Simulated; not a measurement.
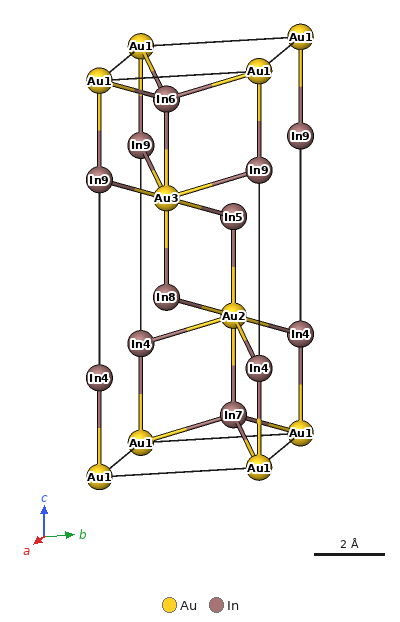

*The structure (ball-and-stick view of the cell of the calculation, seen slightly off an axis; atoms are numbered from 1 in the order of the input).*

Near neighbours in the crystal (not all of them lie inside the picture): Au has 8 In at 2.90 Å; In has 4 Au at 2.90 Å.

Run report: In$_{2}$Au, single-point calculation

- system: In$_{2}$Au (Fm-3m, 9 atoms in the cell)
- method: DFT, PBE, all-electron LAPW, scalar-relativistic, no spin polarisation

It belongs to a series of runs on one base structure; here: bulk in the slab's orientation, LAPW. Figures and captions count atoms from 1; the log counts them from 0 in places.

Log:
```
LAPW: plane waves up to 7.964 Å⁻¹, error target 1.0e-3 eV per atom; small_component_spin mean_spin; In in spheres of 1.440 Å, 21 of its electrons in bands, Dirac shells []; Au in spheres of 1.458 Å, 43 of its electrons in bands, Dirac shells [] (how accurate: hamiltonian.pseudopotentials.lapw.basis_error, Limitations)
Engine: dft, x86_64-unknown-linux-gnu
Pseudopotentials: kind: all_electron
Pseudopotential: Au, LAPW, valence charge 43, lapw/all_electron/scalar/gaussian/Au, Koelling and Harmon's equation, gaussian nucleus
Pseudopotential: In, LAPW, valence charge 21, lapw/all_electron/scalar/gaussian/In, Koelling and Harmon's equation, gaussian nucleus
Functional definition: PBE
  parameter kappa = 0.804
  parameter beta = 0.06672455060314922
  exchange = pbe_x(kappa = kappa, mu = beta*pi^2/3)
  correlation = pbe_c(beta = beta)
Crystal: 9 atoms, lattice volume = 224.928 Å³
Basis set: ecut = 241.61903478612774 eV, 1835 PW (Γ), exchange–correlation at level 2
Bands: 153, of which v1, the nominal top of the filled ones, is band 128 counted from 1 (127 counted from 0)
Symmetry: 36 space group operations
Space group: Fm-3m (ITA 225), of the structure as read, at distance tolerance 6.1e-5 Å
k-points: 50 of 400
Non-local potential: Au, projectors of the file, none
Non-local potential: In, projectors of the file, none
Initial density: superposition of atomic densities (chi_scale 0.1, normalization cell, long waves kept (reshape's long-wave potential 0.00 eV rms))
Initial wavefunctions: plane waves of lowest kinetic energy (no species holds an atomic orbital)
Functional: x = pbe(κ = 0.804, μ = 0.2195149727645171), c = pbe(β = 0.06672455060314922)
iter 1 solved again at ethr=2.69e-4 eV; its pass at ethr=1.00e-1 eV (dr2=6.86e-1 eV) is discarded
SCF iter   1: F=—  HF=-2511954.311305 eV  |F-HF|=—  |Δ(HF+E_count)|=         —  Δρ=1.93e-2  dr2=6.88e-1  ethr=2.69e-4  ⟨swp⟩=2.8  Hψ=47563  notcnv=0
preconditioner: auto → LDOS  [metal: Δε(μ)=0.020 eV  Ē_g=15.329 eV  σ=0.100 eV  W_gap=0.05  n_scr=82 (ndim 8)  ℏωp=26.1 eV  f_vac=0.122  D(μ)=3.30/eV (n_scr^D=24)  β→1.0]
SCF iter   2: F=—  HF=-2511954.743601 eV  |F-HF|=—  |Δ(HF+E_count)|=   4.32e-1  Δρ=7.43e-3  dr2=2.43e-1  ethr=2.69e-4  ⟨swp⟩=3.0  Hψ=24369  notcnv=0
iter 3 solved again at ethr=6.45e-6 eV; its pass at ethr=9.54e-5 eV (dr2=1.64e-2 eV) is discarded
SCF iter   3: F=—  HF=-2511952.765809 eV  |F-HF|=—  |Δ(HF+E_count)|=    1.98e0  Δρ=2.81e-3  dr2=1.64e-2  ethr=6.45e-6  ⟨swp⟩=2.0  Hψ=39955  notcnv=0
SCF iter   4: F=—  HF=-2511952.739195 eV  |F-HF|=—  |Δ(HF+E_count)|=   2.66e-2  Δρ=1.23e-3  dr2=3.38e-3  ethr=6.45e-6  ⟨swp⟩=2.0  Hψ=21938  notcnv=0
SCF iter   5: F=—  HF=-2511952.739962 eV  |F-HF|=—  |Δ(HF+E_count)|=   7.67e-4  Δρ=3.22e-4  dr2=1.96e-4  ethr=1.33e-6  ⟨swp⟩=2.9  Hψ=22086  notcnv=0
SCF iter   6: F=—  HF=-2511952.740183 eV  |F-HF|=—  |Δ(HF+E_count)|=   2.21e-4  Δρ=5.64e-5  dr2=6.81e-6  ethr=7.67e-8  ⟨swp⟩=3.0  Hψ=22652  notcnv=0
SCF iter   7: F=—  HF=-2511952.740190 eV  |F-HF|=—  |Δ(HF+E_count)|=   6.50e-6  Δρ=1.81e-5  dr2=1.07e-6  ethr=2.67e-9  ⟨swp⟩=3.0  Hψ=22700  notcnv=0
SCF iter   8: F=-2511952.740189 eV  HF=-2511952.740189 eV  |F-HF|=4.19e-9  |Δ(HF+E_count)|=   1.02e-6  Δρ=4.01e-6  dr2=6.67e-8  ethr=4.18e-10  ⟨swp⟩=3.0  Hψ=22674  notcnv=0
SCF 1 converged in 8 iterations: F = -2511952.740189 eV  dr2 = 6.67e-8
```

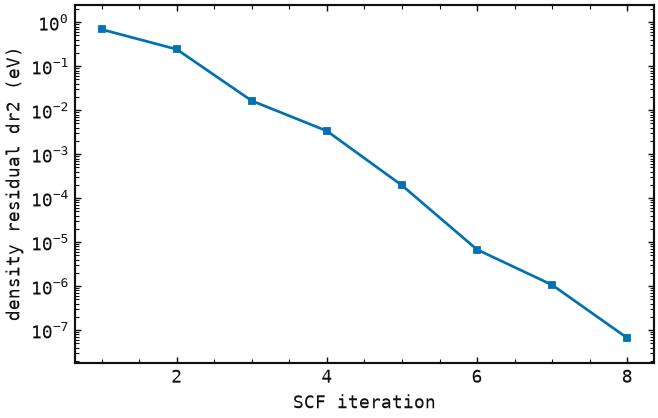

*Convergence of the self-consistent field: density residual dr2 against the SCF iteration.*

The residual falls at every step.

```
the search or the solves at the SCF's close seem to have found levels that the self-consistency loop had missed (the run counts 1). By its estimate they hold under 1e-12 electrons; where the run keeps them, the occupations were computed again with them
SCF converged after 8 iterations
Free energy (F): -2511952.740189 eV
Harris-Foulkes:  -2511952.740189 eV  (|F-HF|=4.19e-9)
Internal energy: -2511952.629424 eV  (E = F + TS)
E sigma→0 (E₀):  -2511952.684806 eV
Entropy (-TS):   -0.110765 eV (-12.307 meV/atom)
Fermi energy:    14.863163 eV
--- Per-component energies (eV) ---
  E_band       = -16056.051941
  E_kinetic    = 2776485.815901
  E_xc         = -55862.026078
  E_electrostatic = -5232576.419247  (all electrons and nuclei)
  E_smearing   = -0.110765  (= −TS)
  E_closure    = 0.000000  (closes the sum)
  E_atoms      = -2511925.546810  (free atoms, spherical and without spin; not in F)
  Σ components = -2511952.740189   (vs F -2511952.740189, Δ=0.00e0)
  Basis errors (estimates in eV, not in F): energy 3.4e-4 per atom: plane waves 3.2e-4 (1.7e-4 summed), levels above the bands 2.0e-43, relativity 5.4e-8, radial functions 2.6e-5, core shells 5.7e-8; eigenvalues (radial functions only) 9.9e-7; not estimated: angular momenta, meshes, grids; target (lapw.basis_error) 1.0e-3; muffin-tin radii In 1.440 Å, Au 1.458 Å
--- Forces (eV/Å), atoms counted from 1 ---
  atom   1  Au     0.00000000     0.00000000     0.00000000
  atom   2  Au     0.00000000     0.00000000     0.00000000
  atom   3  Au     0.00000000    -0.00000000     0.00000000
  atom   4  In    -0.00783746    -0.00783746    -0.00783746
  atom   5  In    -0.00783746    -0.00783746    -0.00783746
  atom   6  In    -0.00783746    -0.00783746    -0.00783746
  atom   7  In     0.00783746     0.00783746     0.00783746
  atom   8  In     0.00783746     0.00783746     0.00783746
  atom   9  In     0.00783746     0.00783746     0.00783746
  max |Σ_I F_I| component: 1.39e-17 eV/Å
--- Stress (GPa, compression-positive) ---
       -0.031696       0.085502       0.085502
        0.085502      -0.031696       0.085502
        0.085502       0.085502      -0.031696
  P = ⅓ Tr σ = -0.0317 GPa (-0.317 kbar)
--- Band table (eV; the first three rows and the last of 50) ---
  k-point 0: bands = ["-308.5997", "-308.5997", "-308.5997", "-308.5997", "-308.5997", "-308.5997", "-308.5993", "-308.5993", "-308.5993", "-308.5823", "-308.5823", "-308.5823", "-308.5823", "-308.5823", "-308.5823", "-100.5763", "-100.5762", "-100.5762", "-100.5760", "-100.5760", "-100.5759", "-91.2650", "-91.2650", "-91.2650", "-64.3500", "-64.3500", "-64.3500", "-64.3379", "-64.3379", "-64.3379", "-64.3377", "-64.3377", "-64.3377", "-64.3377", "-64.3377", "-64.3377", "-64.3281", "-64.3281", "-64.3281", "-64.3281", "-64.3281", "-64.3281", "-64.3280", "-64.3280", "-64.3280", "-59.0598", "-59.0598", "-59.0595", "-59.0590", "-59.0590", "-59.0590", "-59.0590", "-59.0587", "-59.0587", "-59.0574", "-59.0574", "-59.0574", "-59.0574", "-59.0571", "-59.0571", "-59.0566", "-59.0566", "-59.0563", "-42.6775", "-42.6775", "-42.6775", "-42.6775", "-42.6775", "-42.6775", "-42.6754", "-42.6754", "-42.6753", "0.1121", "0.1121", "0.2318", "0.2318", "0.2318", "0.2318", "0.2334", "0.2334", "0.2337", "0.2624", "0.2624", "0.2904", "0.2904", "0.2904", "0.2904", "0.3993", "0.3993", "0.3993", "0.3993", "0.4051", "0.4051", "0.4495", "0.4495", "0.4499", "0.4776", "0.4776", "0.4776", "0.4776", "0.6050", "0.6050", "5.5072", "6.6643", "6.6643", "9.0716", "9.0716", "9.6433", "9.6433", "9.6452", "9.8362", "9.8362", "9.8362", "9.8362", "10.3521", "10.3521", "10.3521", "10.3521", "10.3837", "10.3837", "11.7270", "11.7270", "14.7385", "16.0028", "16.0028", "16.0810", "16.0810", "16.0810", "16.0810", "17.7491", "17.7491", "17.7496", "17.8908", "17.8908", "18.4498", "18.4498", "18.4527", "18.5025", "18.5025", "18.5025", "18.5025", "18.6264", "20.3277", "20.3290", "20.3290", "21.0454", "21.0454", "22.1946", "22.1946", "22.1946", "22.1946", "23.4561", "24.3901"]
  k-point 1: bands = ["-308.5997", "-308.5997", "-308.5997", "-308.5997", "-308.5997", "-308.5997", "-308.5993", "-308.5993", "-308.5993", "-308.5823", "-308.5823", "-308.5823", "-308.5823", "-308.5823", "-308.5823", "-100.5763", "-100.5763", "-100.5762", "-100.5761", "-100.5760", "-100.5759", "-91.2650", "-91.2650", "-91.2650", "-64.3500", "-64.3500", "-64.3500", "-64.3379", "-64.3379", "-64.3379", "-64.3377", "-64.3377", "-64.3377", "-64.3377", "-64.3377", "-64.3377", "-64.3281", "-64.3281", "-64.3281", "-64.3281", "-64.3281", "-64.3281", "-64.3280", "-64.3280", "-64.3280", "-59.0597", "-59.0597", "-59.0594", "-59.0593", "-59.0593", "-59.0590", "-59.0586", "-59.0586", "-59.0583", "-59.0578", "-59.0578", "-59.0575", "-59.0571", "-59.0571", "-59.0568", "-59.0567", "-59.0567", "-59.0564", "-42.6775", "-42.6775", "-42.6775", "-42.6775", "-42.6775", "-42.6775", "-42.6755", "-42.6754", "-42.6753", "0.1203", "0.1203", "0.1823", "0.1823", "0.2341", "0.2373", "0.2373", "0.2456", "0.2669", "0.2669", "0.2856", "0.2889", "0.2889", "0.3175", "0.3175", "0.3738", "0.3738", "0.3773", "0.4187", "0.4187", "0.4205", "0.4205", "0.4279", "0.4462", "0.4462", "0.4483", "0.5295", "0.5295", "0.5961", "0.5961", "5.5846", "6.1841", "7.1634", "8.9114", "9.2568", "9.5894", "9.6632", "9.6632", "9.7822", "9.7822", "9.8640", "9.8640", "10.3469", "10.3469", "10.3717", "10.3717", "10.3764", "10.3764", "10.8337", "12.8821", "14.6424", "15.8422", "15.8422", "15.8905", "16.1233", "16.4474", "16.4474", "16.7399", "17.4145", "17.4145", "17.6220", "18.2151", "18.2959", "18.3449", "18.3449", "18.7122", "18.7122", "18.7191", "18.7191", "19.7768", "20.1557", "20.3523", "20.3523", "20.5133", "21.3232", "21.3232", "22.2679", "23.0747", "23.0747", "23.8759", "24.2383"]
  k-point 2: bands = ["-308.5997", "-308.5997", "-308.5997", "-308.5997", "-308.5997", "-308.5997", "-308.5993", "-308.5993", "-308.5993", "-308.5823", "-308.5823", "-308.5823", "-308.5823", "-308.5823", "-308.5823", "-100.5763", "-100.5763", "-100.5761", "-100.5761", "-100.5759", "-100.5759", "-91.2650", "-91.2650", "-91.2650", "-64.3500", "-64.3500", "-64.3500", "-64.3379", "-64.3379", "-64.3379", "-64.3377", "-64.3377", "-64.3377", "-64.3377", "-64.3377", "-64.3377", "-64.3281", "-64.3281", "-64.3281", "-64.3281", "-64.3281", "-64.3281", "-64.3280", "-64.3280", "-64.3280", "-59.0596", "-59.0596", "-59.0596", "-59.0596", "-59.0593", "-59.0593", "-59.0582", "-59.0582", "-59.0582", "-59.0582", "-59.0579", "-59.0579", "-59.0568", "-59.0568", "-59.0568", "-59.0568", "-59.0565", "-59.0565", "-42.6775", "-42.6775", "-42.6775", "-42.6775", "-42.6775", "-42.6775", "-42.6755", "-42.6754", "-42.6754", "0.1443", "0.1443", "0.1443", "0.1443", "0.2369", "0.2369", "0.2488", "0.2488", "0.2488", "0.2488", "0.3009", "0.3403", "0.3403", "0.3405", "0.3405", "0.3494", "0.3494", "0.3601", "0.3687", "0.3687", "0.4364", "0.4364", "0.4364", "0.4364", "0.4419", "0.4419", "0.5701", "0.5701", "0.5701", "0.5701", "5.8139", "5.8139", "7.4187", "8.8260", "9.4440", "9.4440", "9.7160", "9.7160", "9.7160", "9.7160", "9.8713", "9.8713", "10.3596", "10.3596", "10.3596", "10.3596", "10.3827", "10.3827", "10.4740", "14.0313", "14.0313", "15.7589", "15.7589", "15.9686", "15.9686", "16.1759", "16.9079", "16.9079", "16.9079", "16.9079", "17.5171", "18.2891", "18.2891", "18.3802", "18.3802", "18.8667", "18.8667", "18.8667", "18.8667", "19.7897", "19.7897", "20.6437", "20.6437", "20.6437", "20.6437", "22.2263", "22.2263", "23.5478", "23.5478", "23.5864", "23.8751"]
  k-point 49: bands = ["-308.5997", "-308.5997", "-308.5997", "-308.5997", "-308.5997", "-308.5997", "-308.5993", "-308.5993", "-308.5993", "-308.5823", "-308.5823", "-308.5823", "-308.5823", "-308.5823", "-308.5823", "-100.5761", "-100.5761", "-100.5761", "-100.5761", "-100.5761", "-100.5761", "-91.2650", "-91.2650", "-91.2650", "-64.3500", "-64.3500", "-64.3500", "-64.3379", "-64.3379", "-64.3379", "-64.3377", "-64.3377", "-64.3377", "-64.3377", "-64.3377", "-64.3377", "-64.3281", "-64.3281", "-64.3281", "-64.3281", "-64.3281", "-64.3281", "-64.3280", "-64.3280", "-64.3280", "-59.0600", "-59.0599", "-59.0598", "-59.0598", "-59.0596", "-59.0596", "-59.0585", "-59.0585", "-59.0581", "-59.0581", "-59.0577", "-59.0577", "-59.0566", "-59.0566", "-59.0564", "-59.0564", "-59.0562", "-59.0562", "-42.6776", "-42.6776", "-42.6776", "-42.6776", "-42.6776", "-42.6776", "-42.6754", "-42.6754", "-42.6754", "0.2267", "0.2267", "0.2311", "0.2316", "0.2469", "0.2496", "0.2496", "0.2728", "0.2728", "0.2888", "0.3067", "0.3067", "0.3423", "0.3423", "0.3529", "0.3549", "0.3603", "0.3603", "0.3759", "0.3759", "0.3890", "0.4176", "0.4176", "0.4227", "0.4239", "0.4239", "0.4711", "0.4713", "0.4845", "0.4845", "8.0261", "8.0261", "8.5444", "8.8078", "8.8311", "8.8311", "9.8880", "9.8880", "9.9090", "9.9322", "10.0647", "10.0647", "10.1935", "10.2314", "10.2314", "10.4344", "10.4344", "10.5074", "10.8206", "10.8206", "11.0057", "11.5211", "12.3775", "12.3775", "13.2580", "13.9328", "13.9328", "17.2280", "17.2280", "17.9880", "18.0600", "18.1948", "18.1948", "19.8599", "20.0201", "20.0201", "20.8468", "21.4973", "21.4973", "21.6074", "21.6074", "22.1855", "22.1855", "22.5970", "23.3499", "24.5163", "24.5163", "25.3794", "25.7031", "25.7031", "25.8234"]
```

This output came from the following input.

Input:
```yaml
crystal:
  lattice:
    - [0.0, 3.3468064953, -3.3468064953]
    - [-3.3468064953, 0.0, 3.3468064953]
    - [6.6936129907, 6.6936129907, 6.6936129907]
  atoms:
    - { symbol: Au, position: [0.0, 0.0, 0.0] }
    - { symbol: Au, position: [0.333333333, 0.666666667, 0.333333333] }
    - { symbol: Au, position: [0.666666667, 0.333333333, 0.666666667] }
    - { symbol: In, position: [0.0, 0.0, 0.25] }
    - { symbol: In, position: [0.333333333, 0.666666667, 0.583333333] }
    - { symbol: In, position: [0.666666667, 0.333333333, 0.916666667] }
    - { symbol: In, position: [0.333333333, 0.666666667, 0.083333333] }
    - { symbol: In, position: [0.666666667, 0.333333333, 0.416666667] }
    - { symbol: In, position: [0.0, 0.0, 0.75] }
kpoints:
  mp_grid: { grid: [10, 10, 4] }
scf:
  occupations: { method: fermi_dirac, width: 0.1 }
hamiltonian:
  xc: pbe
  pseudopotentials: { kind: all_electron, lapw: { basis_error: 0.001 } }
output:
  forces: true
  stress: true
  eigenvalues: true
```

Run as:
```bash
dft run input.yaml --threads 1 --pin off --max-ram 3584MiB --backend cpu --events-out ev --progress --plain --runs-dir out
```

Results in brief:

```csv
quantity,value
outcome,converged
space group (tolerance 0.01 Å),Fm-3m (225)
electrons in bands (core shells apart),255
free energy,−2511952.7402 eV
Fermi energy,14.863 eV
pressure,−0.03 GPa
largest force (length of the vector),0.014 eV/Å
hardware,"1 thread of AMD EPYC (Zen 5), 176 GiB of memory available, shared host"
wall time,2.8 min
peak memory,2.3 GiB
```

Notes:

Spin–orbit coupling is left out, which matters for Au.
